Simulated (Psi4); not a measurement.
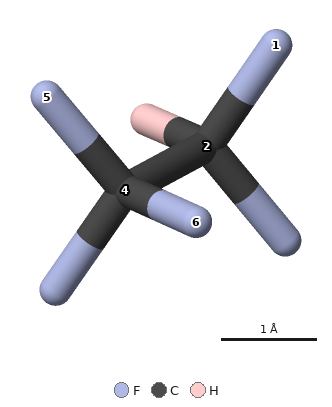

The structure (stick view, seen at a tilt; atoms are numbered from 1 in the order of the input). Bond lengths as drawn: C–C 1.53 Å, C–F 1.32 to 1.34 Å and C–H 1.09 Å.

# Energy and gradient calculation, with input and output: C₂HF₅

The run: energy and gradient calculation of C₂HF₅, multiplicity 3. Method and program: B3LYP/cc-pVDZ, UKS (Psi4 1.11).

The geometry is that of the parent species in another charge or spin state. The geometry comes from this level: PBE0-D4/def2-TZVP.

Input file (run.py):
```python
import psi4

psi4.set_memory(2200000000)
psi4.set_num_threads(1)
psi4.set_output_file('psi4.out', False)

m = psi4.geometry("""
0 3
F
C 1 1.341999
F 2 1.342009 1 108.99119
C 2 1.534568 1 108.95803 3 118.7826
F 4 1.331171 2 109.55918 1 61.13622
F 4 1.32485 5 108.84421 2 122.16791
F 4 1.331183 6 108.84365 5 -118.04481
H 2 1.094497 1 109.70258 3 -120.12843
symmetry c1
""")

psi4.set_options({
    'basis': 'cc-pVDZ',
    'reference': 'uks',
    'puream': True,
    'e_convergence': 1e-09,
    'd_convergence': 1e-08,
    'scf_type': 'pk',
    'dft_radial_points': 99,
    'dft_spherical_points': 590,
    'maxiter': 100,
})

result = psi4.gradient("B3LYP")
print('gradient / Eh bohr^-1')
print(result.np.round(6))
```

Run on 1 thread of Intel Xeon @ 2.90GHz (Ice Lake), 32 GiB of memory available, shared host.

Launched with:
```bash
python run.py
```

Log:
```
Psi4 1.11 release

gradient() will perform analytic gradient computation.

   => Loading Basis Set <=

    Name: CC-PVDZ
    Role: ORBITAL
    Keyword: BASIS

         ---------------------------------------------------------
                                   SCF
                              UKS Reference
                        1 Threads,   2098 MiB Core
         ---------------------------------------------------------

  ==> Geometry <==

    Molecular point group: c1
    Full point group: C1

    Geometry (in Angstrom), charge = 0, multiplicity = 3:

       Center              X                  Y                   Z               Mass
    ------------   -----------------  -----------------  -----------------  -----------------
         F           -0.900784809651    -0.309084325254    -1.562521280643    18.998403162730
         C           -0.900784809651    -0.309084325254    -0.220522280643    12.000000000000
         F           -0.900784809651    -1.578045930018     0.216197997929    18.998403162730
         C            0.371235999217     0.389712069035     0.278021205685    12.000000000000
         F            0.384125516553     1.650172819068    -0.149867552301    18.998403162730
         F            1.463375246552    -0.221105842745    -0.157134933623    18.998403162730
         F            0.383610526929     0.396095639706     1.609131381657    18.998403162730
         H           -1.791997671025     0.208124685645     0.148473868085     1.007825032230

  Running in c1 symmetry.

  Rotational constants: A =      0.12358  B =      0.08076  C =      0.06698 [cm^-1]
  Rotational constants: A =   3704.73668  B =   2421.13944  C =   2007.99322 [MHz]
  Nuclear repulsion =  360.708075185553980

  Charge       = 0
  Multiplicity = 3
  Electrons    = 58
  Nalpha       = 30
  Nbeta        = 28

  ==> Algorithm <==

  SCF Algorithm Type is PK.
  DIIS enabled.
  MOM disabled.
  Fractional occupation disabled.
  Guess Type is SAD.
  Energy threshold   = 1.00e-09
  Density threshold  = 1.00e-08
  Integral threshold = 1.00e-12

  ==> Primary Basis <==

  Basis Set: CC-PVDZ
    Blend: CC-PVDZ
    Number of shells: 45
    Number of basis functions: 103
    Number of Cartesian functions: 110
    Spherical Harmonics?: true
    Max angular momentum: 2

  ==> DFT Potential <==

   => LibXC <=

    Version 7.1.2

   => Composite Functional: B3LYP <=

    B3LYP Hyb-GGA Exchange-Correlation Functional

    Deriv               =              1
    GGA                 =           TRUE
    Meta                =          FALSE

    Exchange Hybrid     =           TRUE
    MP2 Hybrid          =          FALSE

   => Exchange Functionals <=

    0.0800   Slater exchange
    0.7200         Becke 88

   => Exact (HF) Exchange <=

    0.2000               HF

   => Correlation Functionals <=

    0.1900   Vosko, Wilk & Nusair (VWN5_RPA)
    0.8100   Lee, Yang & Parr

   => LibXC Density Thresholds  <==

    XC_HYB_GGA_XC_B3LYP:  1.00E-15

   => Molecular Quadrature <=

    Radial Scheme          =       TREUTLER
    Pruning Scheme         =           NONE
    Nuclear Scheme         =       TREUTLER

    Blocking Scheme        =         OCTREE
    BS radius alpha        =              1
    Pruning alpha          =              1
    Radial Points          =             99
    Spherical Points       =            590
    Total Points           =         442717
    Total Blocks           =           3178
    Max Points             =            256
    Max Functions          =            103
    Weights Tolerance      =       1.00E-15

  ==> Integral Setup <==

  Using in-core PK algorithm.
   Calculation information:
      Number of atoms:                   8
      Number of AO shells:              45
      Number of primitives:            159
      Number of atomic orbitals:       110
      Number of basis functions:       103

      Integral cutoff                 1.00e-12
      Number of threads:                 1

  Performing in-core PK
  Using 28692092 doubles for integral storage.
  We computed 482439 shell quartets total.
  Whereas there are 536130 unique shell quartets.

  ==> DiskJK: Disk-Based J/K Matrices <==

    J tasked:                  Yes
    K tasked:                  Yes
    wK tasked:                  No
    Memory [MiB]:              858
    Schwarz Cutoff:          1E-12

  Cached 50.0% of DFT collocation blocks in 0.496 [GiB].

  Minimum eigenvalue in the overlap matrix is 4.3857289045E-03.
  Reciprocal condition number of the overlap matrix is 1.0084733637E-03.
    Using symmetric orthogonalization.

  ==> Pre-Iterations <==

  SCF Guess: Superposition of Atomic Densities via on-the-fly atomic UHF (no occupation information).

   -------------------------
    Irrep   Nso     Nmo
   -------------------------
     A        103     103
   -------------------------
    Total     103     103
   -------------------------

  ==> Iterations <==

                        Total Energy        Delta E     RMS |[F,P]|

   @UKS iter SAD:  -575.82511559743182   -5.75825e+02   0.00000e+00
   @UKS iter   1:  -575.60415055658427    2.20965e-01   4.70061e-03 DIIS/ADIIS
   @UKS iter   2:  -575.57999129440327    2.41593e-02   5.52135e-03 DIIS/ADIIS
   @UKS iter   3:  -575.67997508897031   -9.99838e-02   9.82476e-04 DIIS/ADIIS
   @UKS iter   4:  -575.68415839115312   -4.18330e-03   2.66818e-04 DIIS/ADIIS
   @UKS iter   5:  -575.68438068712101   -2.22296e-04   1.35955e-04 DIIS/ADIIS
   @UKS iter   6:  -575.68444591539935   -6.52283e-05   3.42085e-05 DIIS
   @UKS iter   7:  -575.68445101415023   -5.09875e-06   1.50375e-05 DIIS
   @UKS iter   8:  -575.68445230019211   -1.28604e-06   4.33277e-06 DIIS
   @UKS iter   9:  -575.68445260582519   -3.05633e-07   2.27812e-06 DIIS
   @UKS iter  10:  -575.68445266848914   -6.26640e-08   1.86861e-06 DIIS
   @UKS iter  11:  -575.68445269682104   -2.83319e-08   8.60089e-07 DIIS
   @UKS iter  12:  -575.68445270364941   -6.82837e-09   5.56447e-07 DIIS
   @UKS iter  13:  -575.68445270633993   -2.69051e-09   1.17632e-07 DIIS
   @UKS iter  14:  -575.68445270655434   -2.14413e-10   6.35763e-08 DIIS
   @UKS iter  15:  -575.68445270664381   -8.94715e-11   2.24544e-08 DIIS
   @UKS iter  16:  -575.68445270671566   -7.18501e-11   2.11981e-08 DIIS
   @UKS iter  17:  -575.68445270674624   -3.05818e-11   2.15575e-08 DIIS
   @UKS iter  18:  -575.68445270653217    2.14072e-10   2.15369e-08 DIIS
   @UKS iter  19:  -575.68445270630343    2.28738e-10   1.53402e-08 DIIS
   @UKS iter  20:  -575.68445270616439    1.39039e-10   8.50927e-09 DIIS
  Energy and wave function converged.

  ==> Post-Iterations <==

   Electrons on quadrature grid:
      Nalpha   =   30.0000002927 ; deviation = 2.927e-07
      Nbeta    =   28.0000000433 ; deviation = 4.326e-08
      Ntotal   =   58.0000003359 ; deviation = 3.359e-07

   @Spin Contamination Metric:   2.834248369E-03
   @S^2 Expected:                2.000000000E+00
   @S^2 Observed:                2.002834248E+00
   @S   Expected:                1.000000000E+00
   @S   Observed:                1.000000000E+00

    Orbital Energies [Eh]
    ---------------------

    Alpha Occupied:

       1A    -24.759296     2A    -24.750437     3A    -24.750419
       4A    -24.741441     5A    -24.741432     6A    -10.449354
       7A    -10.363010     8A     -1.345748     9A     -1.305846
      10A     -1.255943    11A     -1.254725    12A     -1.243959
      13A     -0.812394    14A     -0.698793    15A     -0.634536
      16A     -0.625743    17A     -0.625253    18A     -0.584653
      19A     -0.584498    20A     -0.502238    21A     -0.489357
      22A     -0.484444    23A     -0.479258    24A     -0.451223
      25A     -0.449681    26A     -0.440485    27A     -0.434818
      28A     -0.422800    29A     -0.387917    30A     -0.002878

    Alpha Virtual:

      31A      0.057583    32A      0.098333    33A      0.195166
      34A      0.204114    35A      0.210538    36A      0.237118
      37A      0.381518    38A      0.424113    39A      0.432036
      40A      0.455112    41A      0.487651    42A      0.533722
      43A      0.573168    44A      0.688016    45A      0.888442
      46A      0.907039    47A      0.961423    48A      1.001707
      49A      1.029361    50A      1.037281    51A      1.082343
      52A      1.178184    53A      1.200340    54A      1.221586
      55A      1.225704    56A      1.230860    57A      1.270815
      58A      1.288862    59A      1.315575    60A      1.337484
      61A      1.340134    62A      1.369037    63A      1.415721
      64A      1.455141    65A      1.585572    66A      1.649804
      67A      1.676001    68A      1.691546    69A      1.717411
      70A      1.788269    71A      1.871268    72A      1.928811
      73A      2.224002    74A      2.297299    75A      2.384535
      76A      2.418046    77A      2.528705    78A      2.631138
      79A      3.469781    80A      3.496440    81A      3.499658
      82A      3.506572    83A      3.508935    84A      3.512498
      85A      3.516706    86A      3.517231    87A      3.525179
      88A      3.538370    89A      3.566139    90A      3.575167
      91A      3.626173    92A      3.632209    93A      3.748424
      94A      3.816295    95A      3.837857    96A      3.909052
      97A      3.990686    98A      4.000707    99A      4.028061
     100A      4.066334   101A      4.090630   102A      4.107531
     103A      4.118883

    Beta Occupied:

       1A    -24.756406     2A    -24.738932     3A    -24.738914
       4A    -24.735481     5A    -24.735471     6A    -10.441458
       7A    -10.353331     8A     -1.333360     9A     -1.281793
      10A     -1.246476    11A     -1.235246    12A     -1.220707
      13A     -0.767222    14A     -0.684221    15A     -0.615241
      16A     -0.607829    17A     -0.603147    18A     -0.564705
      19A     -0.560612    20A     -0.478391    21A     -0.474906
      22A     -0.464648    23A     -0.442068    24A     -0.441636
      25A     -0.431031    26A     -0.420381    27A     -0.414307
      28A     -0.412294

    Beta Virtual:

      29A     -0.280694    30A      0.070954    31A      0.110683
      32A      0.114371    33A      0.204139    34A      0.228479
      35A      0.255304    36A      0.263190    37A      0.393916
      38A      0.432416    39A      0.460006    40A      0.466547
      41A      0.506804    42A      0.551287    43A      0.592189
      44A      0.706061    45A      0.904147    46A      0.937488
      47A      0.972250    48A      1.019497    49A      1.037666
      50A      1.042959    51A      1.091512    52A      1.187437
      53A      1.220542    54A      1.232338    55A      1.239217
      56A      1.243838    57A      1.282010    58A      1.302948
      59A      1.325245    60A      1.345287    61A      1.349143
      62A      1.382750    63A      1.429445    64A      1.469954
      65A      1.603092    66A      1.673700    67A      1.699833
      68A      1.712054    69A      1.741151    70A      1.807044
      71A      1.889446    72A      1.944094    73A      2.237395
      74A      2.310111    75A      2.396961    76A      2.429396
      77A      2.542726    78A      2.639327    79A      3.477242
      80A      3.508091    81A      3.515991    82A      3.516025
      83A      3.518690    84A      3.524708    85A      3.525100
      86A      3.529370    87A      3.544189    88A      3.556915
      89A      3.582249    90A      3.593518    91A      3.641835
      92A      3.643200    93A      3.769348    94A      3.839274
      95A      3.845212    96A      3.921450    97A      4.009359
      98A      4.014254    99A      4.044751   100A      4.075514
     101A      4.104278   102A      4.118243   103A      4.134135

    Final Occupation by Irrep:
              A
    DOCC [    28 ]
    SOCC [     2 ]
    NA   [    30 ]
    NB   [    28 ]

  @UKS Final Energy:  -575.68445270616439

   => Energetics <=

    Nuclear Repulsion Energy =            360.7080751855539802
    One-Electron Energy =               -1516.6483776670281713
    Two-Electron Energy =                 631.6615888535748127
    DFT Exchange-Correlation Energy =     -51.4057390782650288
    Empirical Dispersion Energy =           0.0000000000000000
    VV10 Nonlocal Energy =                  0.0000000000000000
    Total Energy =                       -575.6844527061643930

  UHF NO Occupations:
  HONO-2 :   28  A 1.9996264
  HONO-1 :   29  A 1.0000000
  HONO-0 :   30  A 1.0000000
  LUNO+0 :   31  A 0.0003736
  LUNO+1 :   32  A 0.0002823
  LUNO+2 :   33  A 0.0001725
  LUNO+3 :   34  A 0.0001655

Computation Completed

Properties will be evaluated at   0.000000,   0.000000,   0.000000 [a0]

Properties computed using the SCF density matrix

 Multipole Moments:

 ------------------------------------------------------------------------------------
     Multipole            Electronic (a.u.)      Nuclear  (a.u.)        Total (a.u.)
 ------------------------------------------------------------------------------------

 L = 1.  Multiply by 2.5417464519 to convert [e a0] to [Debye]
 Dipole X            :          1.6102446           -2.0851531           -0.4749085
 Dipole Y            :         -0.1626181            0.2535680            0.0909499
 Dipole Z            :         -0.1160002            0.1808807            0.0648805
 Magnitude           :                                                    0.4878723

 ------------------------------------------------------------------------------------

	total time  =         54 seconds =       0.90 minutes

         ------------------------------------------------------------
                                   SCF GRAD
         ------------------------------------------------------------

  ==> Geometry <==

    Molecular point group: c1
    Full point group: C1

    Geometry (in Angstrom), charge = 0, multiplicity = 3:

       Center              X                  Y                   Z               Mass
    ------------   -----------------  -----------------  -----------------  -----------------
         F           -0.900784809651    -0.309084325254    -1.562521280643    18.998403162730
         C           -0.900784809651    -0.309084325254    -0.220522280643    12.000000000000
         F           -0.900784809651    -1.578045930018     0.216197997929    18.998403162730
         C            0.371235999217     0.389712069035     0.278021205685    12.000000000000
         F            0.384125516553     1.650172819068    -0.149867552301    18.998403162730
         F            1.463375246552    -0.221105842745    -0.157134933623    18.998403162730
         F            0.383610526929     0.396095639706     1.609131381657    18.998403162730
         H           -1.791997671025     0.208124685645     0.148473868085     1.007825032230

  Nuclear repulsion =  360.708075185553980

  ==> Basis Set <==

  Basis Set: CC-PVDZ
    Blend: CC-PVDZ
    Number of shells: 45
    Number of basis functions: 103
    Number of Cartesian functions: 110
    Spherical Harmonics?: true
    Max angular momentum: 2

  ==> DirectJKGrad: Integral-Direct SCF Gradients <==

    Gradient:                    1
    J tasked:                  Yes
    K tasked:                  Yes
    wK tasked:                  No
    Integrals threads:           1
    Schwarz Cutoff:          1E-12

  ==> DFT Potential <==

   => LibXC <=

    Version 7.1.2

   => Composite Functional: B3LYP <=

    B3LYP Hyb-GGA Exchange-Correlation Functional

    Deriv               =              1
    GGA                 =           TRUE
    Meta                =          FALSE

    Exchange Hybrid     =           TRUE
    MP2 Hybrid          =          FALSE

   => Exchange Functionals <=

    0.0800   Slater exchange
    0.7200         Becke 88

   => Exact (HF) Exchange <=

    0.2000               HF

   => Correlation Functionals <=

    0.1900   Vosko, Wilk & Nusair (VWN5_RPA)
    0.8100   Lee, Yang & Parr

   => LibXC Density Thresholds  <==

    XC_HYB_GGA_XC_B3LYP:  1.00E-15

   => Molecular Quadrature <=

    Radial Scheme          =       TREUTLER
    Pruning Scheme         =           NONE
    Nuclear Scheme         =       TREUTLER

    Blocking Scheme        =         OCTREE
    BS radius alpha        =              1
    Pruning alpha          =              1
    Radial Points          =             99
    Spherical Points       =            590
    Total Points           =         442717
    Total Blocks           =           3178
    Max Points             =            256
    Max Functions          =            103
    Weights Tolerance      =       1.00E-15

  -Total Gradient:
     Atom            X                  Y                   Z
    ------   -----------------  -----------------  -----------------
       1        0.005884835304     0.045394471814     0.093556437186
       2       -0.004616549148    -0.093983678040    -0.067046003544
       3        0.005880693851     0.103271321263     0.012476373592
       4        0.018922990217     0.041663285270     0.029626891552
       5       -0.008434354241    -0.067790943880    -0.002678226048
       6       -0.007133016344     0.013463879171     0.009622118570
       7       -0.008388813704    -0.024642545429    -0.063170029384
       8       -0.002122889604    -0.017376205060    -0.012387739511

	total time  =         16 seconds =       0.27 minutes
```

Results in brief:

```tsv
quantity	value
outcome	converged
total energy	−575.684453 hartree
basis functions	103
largest force	5.941 eV/Å
⟨S²⟩	2.003
dipole moment	1.24 D
wall time	72 s
peak memory	0.99 GiB
```
